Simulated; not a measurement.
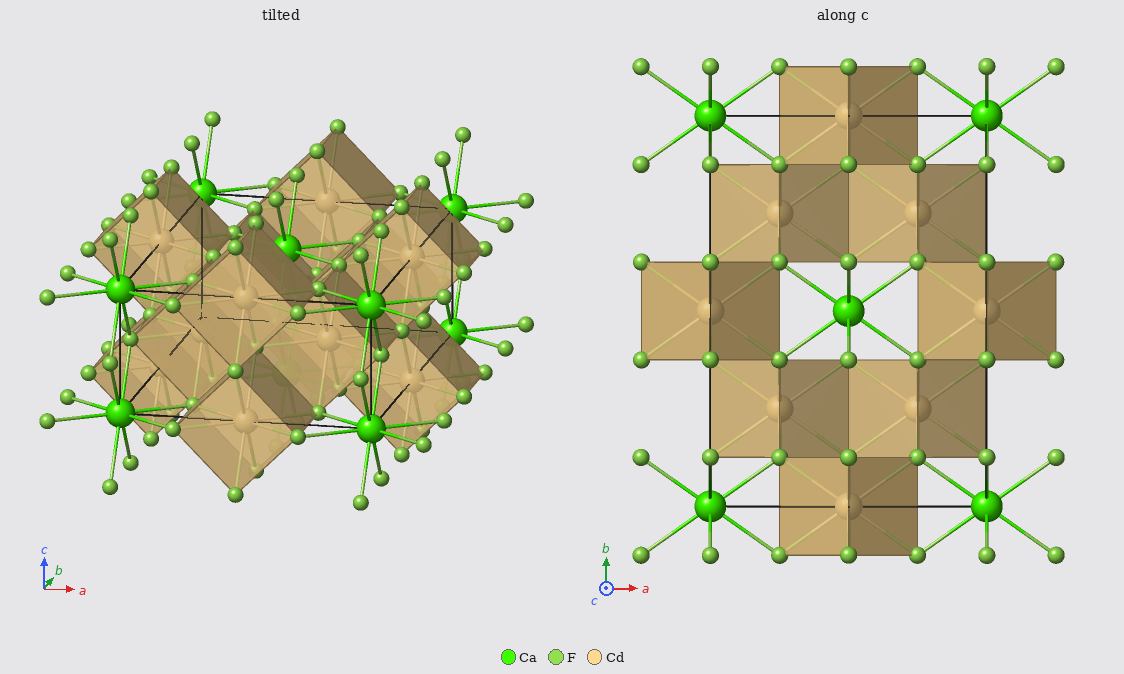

We look at a polyhedral model of the crystal slightly off an axis and along the c axis. The wireframe shows the conventional unit cell. A few atoms beyond the faces are included.

CaCd$_{3}$F$_{8}$, space group Cmmm (No. 65), a = 7.643 Å, b = 10.804 Å, c = 3.817 Å, α = 90.00°, β = 90.00°, γ = 90.00°. The initial geometry was a structure type filled with these elements by a generator (whether the compound takes this form wasn't checked). Earlier steps of the study, as a rule a relaxation of our own, may have changed the cell and positions, so they can lie some per cent off the listed ones. It was the input of a calculation with the program.

This one geometry was computed with an electronic-structure code (DFT, plane waves, PAW) at five levels of theory: r2SCAN, PBE, PBE0, PBE with spin-orbit coupling and HSE06. It was relaxed beforehand with r2SCAN.

Question: Which level gives the highest pressure at this volume, and what does that say about its equilibrium volume?

Answer: Highest: PBE (4.9 GPa) and PBE with spin-orbit coupling (4.9 GPa), which points to the largest equilibrium volume. Lowest, with the smallest volume: r2SCAN (0.0 GPa). Levels within 0.5 GPa of each other can't be told apart.

Question: How does the band gap change with the level of theory?

Answer: PBE with spin-orbit coupling: a gap of 3.67 eV, indirect; PBE: a gap of 3.67 eV, indirect; r2SCAN: a gap of 4.35 eV, indirect; HSE06: a gap of 5.76 eV, indirect; PBE0: a gap of 6.51 eV, indirect.

Question: Collect the results in a table.

Answer:
| level | cutoff (eV) | k-mesh of the run's cell | gap (eV) | pressure (GPa) |
| --- | --- | --- | --- | --- |
| r2SCAN | 500 | 4×4×6 | 4.35 | 0.0 |
| PBE | 420 | 4×4×6 | 3.67 | 4.9 |
| PBE0 | 420 | 2×2×4 | 6.51 | 1.4 |
| PBE with spin-orbit coupling | 420 | 4×4×6 | 3.67 | 4.9 |
| HSE06 | 420 | 2×2×4 | 5.76 | 1.7 |

Gaps are taken on the k-mesh, the band path or extra points of each run.

Run times: 5 timed runs behind this (inputs of 12 atoms) needed 13 to 44 s of wall time each (median 19 s), on one NVIDIA H100 GPU, with 2 threads of AMD EPYC 7R13 (Zen 3). Among them: r2SCAN single point, 14 s; PBE band structure, 19 s; PBE0 single point, 37 s; HSE06 single point, 44 s. This isn't a like-for-like benchmark. The hosts were shared, so the times are rough. The program was a development build.
